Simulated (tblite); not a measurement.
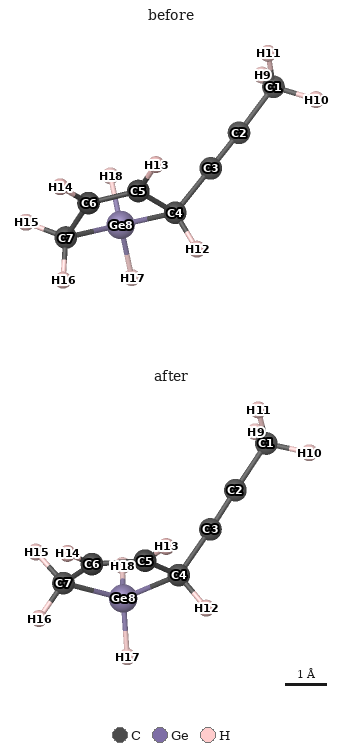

The structure of C7H10Ge before (top) and after (bottom) a relaxation, at one scale.

The picture is a ball-and-stick view, seen from a free direction.

Level of theory: GFN2-xTB geometry optimisation, gas phase in tblite 0.8.0. 

Question: What changed between the two?

Answer: Over 115 geometry steps the energy falls by 52.7 kJ/mol. The atom that moves furthest after the best rigid fit is H18 (0.87 Å). Largest moves by element: H 0.87 Å, C 0.40 Å, Ge 0.32 Å. Among the contacts that change: C1–C2 1.498 → 1.448 Å, C5–C6 1.273 → 1.322 Å, C5–H13 1.128 → 1.081 Å, C3–C4 1.483 → 1.447 Å. Bond angles that change, for instance: H17–Ge8–H18 115.7° → 106.9°, C3–C4–Ge8 107.8° → 113.8°, C5–C4–H12 115.4° → 109.7°. The run took 1.4 s on 1 thread of Arm Neoverse N1, on a shared host.
